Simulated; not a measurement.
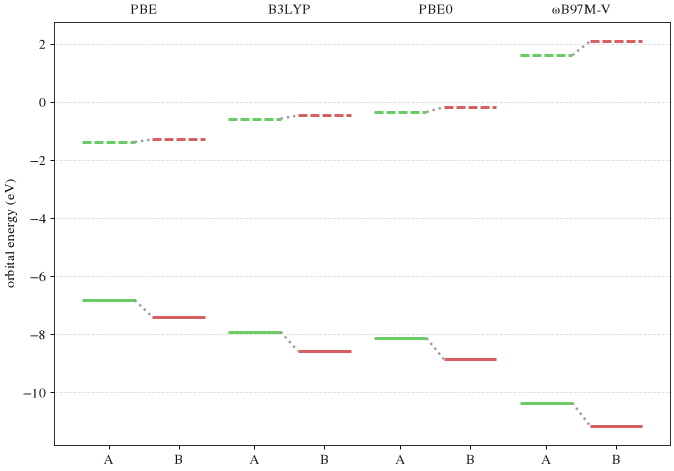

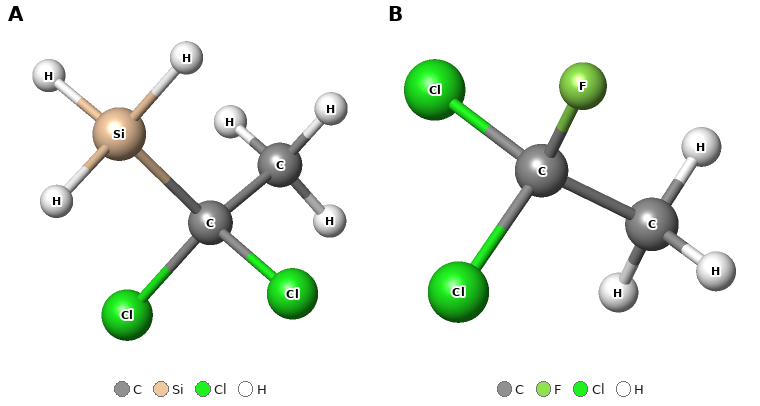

One change: A, C₂H₆Cl₂Si (SMILES CC([SiH3])(Cl)Cl), becomes B, C₂H₃Cl₂F (SMILES CC(F)(Cl)Cl). SiH₃ on C is replaced by F. HOMO (solid) and LUMO (dashed) computed in def2-TZVPP at PBE0-D4/def2-TZVP geometries, both minima by their frequencies, gas phase. Empty levels above zero depend strongly on the basis.

What does the change do to HOMO and LUMO?

Answer. PBE: the HOMO falls by 0.58 eV, the LUMO rises by 0.09 eV, and the separation goes from 5.44 to 6.11 eV. B3LYP: the HOMO falls by 0.67 eV, the LUMO rises by 0.11 eV, and the separation goes from 7.34 to 8.12 eV. PBE0: the HOMO falls by 0.73 eV, the LUMO rises by 0.17 eV, and the separation goes from 7.78 to 8.68 eV. ωB97M-V: the HOMO falls by 0.78 eV, the LUMO rises by 0.48 eV, and the separation goes from 11.96 to 13.22 eV.

Do the functionals agree on the effect?

Answer. They agree on the direction for both levels; the HOMO shift lies between −0.78 and −0.58 eV and the LUMO shift between 0.09 and 0.48 eV, while the separations themselves differ by up to 7.1 eV between functionals.
